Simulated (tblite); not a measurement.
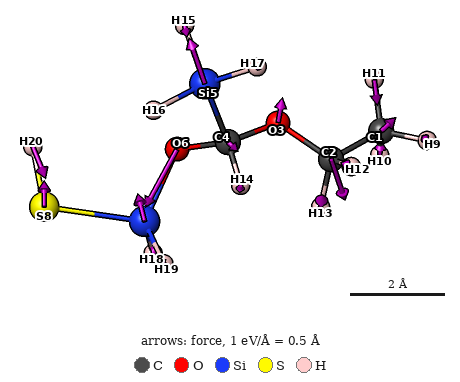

Starting geometry of C3H12O2SSi2 with the computed forces as purple arrows. A ball-and-stick model, seen from a free direction.

Theory: GFN2-xTB geometry optimisation, gas phase in tblite 0.8.0. 

Is this structure relaxed? If not, where do the atoms go?

Answer. It isn't relaxed: the largest force vector, on an O atom, is 2.87 eV/Å. The final displacements have little in common with the starting forces (cosine between the two patterns 0.25). The atom that moves furthest after the best rigid fit is an H atom (2.82 Å). Largest moves by element: H 2.82 Å, O 1.27 Å, S 1.09 Å, Si 0.71 Å, C 0.60 Å. Among the contacts that change: H–S 1.420 → 1.322 Å, O–Si 1.691 → 1.617 Å, C–Si 1.849 → 1.919 Å, C–O 1.371 → 1.426 Å. Among the angles between lasting bonds that change: O–C–Si 113.1° → 104.6°, O–C–H 113.5° → 105.4°, Si–S–H 105.0° → 97.0°. Among other motions, groups turn about C–O by about 145°, O–Si by about 60°, C–O by about 50°. The energy falls by 22.8 kcal/mol in 277 geometry steps.

Time and hardware: the GFN2-xTB geometry optimisation behind this (20 atoms in its input) took 4.8 s of wall time on one thread of Arm Neoverse N1, with a peak memory of 0.18 GiB. The host was shared with other jobs, which can slow a run.
